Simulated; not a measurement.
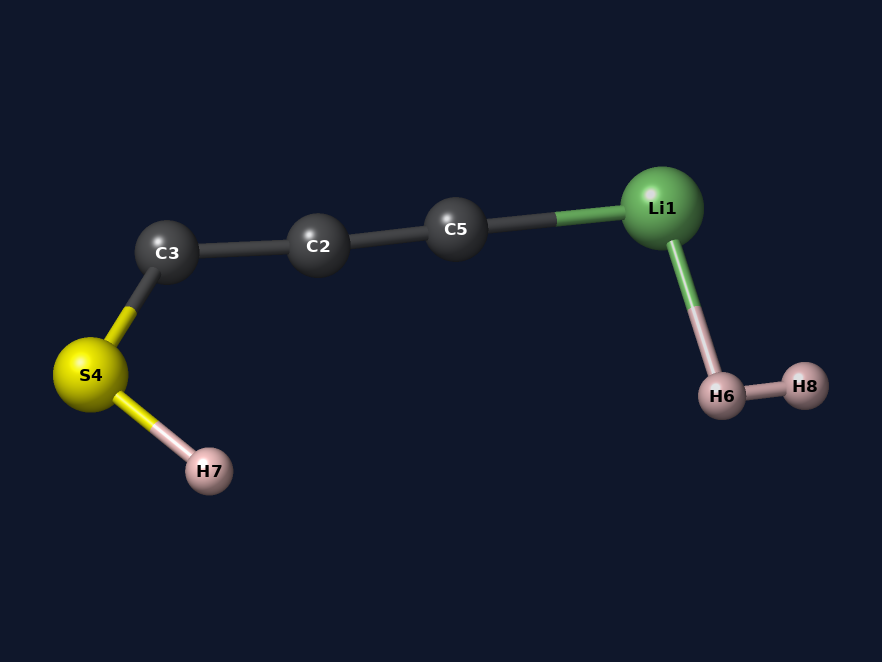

The atoms are numbered. Computed geometry: PBE-D4/def2-SVP optimisation. No frequency run is at hand to confirm it as a minimum.

> Describe the coordination of atom 1.

Li1 has 2 neighbours (C5 at 1.90, H6 at 1.92 Å); the arrangement is bent.

> What is the geometry at S4?

S4 has 2 neighbours (C3 at 1.66, H7 at 1.42 Å); the arrangement is bent.

> How are the neighbours of atom 5 arranged?

C5 has 2 neighbours (Li1 at 1.90, C2 at 1.27 Å); the arrangement is linear.

> Describe the coordination of atom 3.

C3 has 2 neighbours (C2 at 1.36, S4 at 1.66 Å); the arrangement is bent.

Cost: the calculation behind this (8 atoms in its input) took 1.9 min (wall time) on 2 threads of Intel Xeon Platinum 8259CL. The host was shared, and the program was a development build.
